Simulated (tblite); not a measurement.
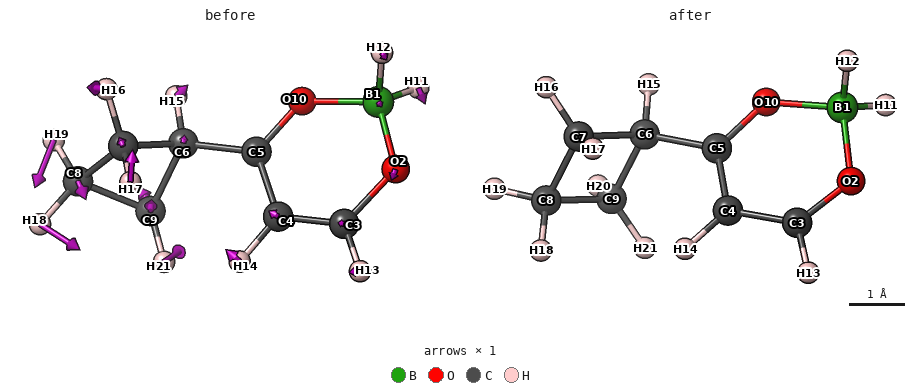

The structure of C7H11BO2 before (left) and after (right) a relaxation, at one scale. The purple arrows give the displacements, at their true length.

Style: ball-and-stick. Shown at a tilt.

Level of theory: GFN2-xTB geometry optimisation, gas phase in tblite 0.8.0. 

Summarise the run.

The energy falls by 110.6 kJ/mol in 89 geometry steps. The largest move after the best rigid fit is that of H19, 1.06 Å. Largest moves by element: H 1.06 Å, C 0.45 Å, O 0.24 Å, B 0.13 Å. Some distances before and after: O2–C3 1.391 → 1.263 Å, B1–O2 1.471 → 1.541 Å, C4–C5 1.455 → 1.403 Å, C6–C9 1.501 → 1.546 Å. Among the angles between lasting bonds that change: H20–C9–H21 118.4° → 108.8°, H11–B1–H12 106.7° → 115.8°, C5–C6–H15 116.1° → 108.2°. The run took 0.6 s on 1 thread of Arm Neoverse V2, with other jobs on the host.
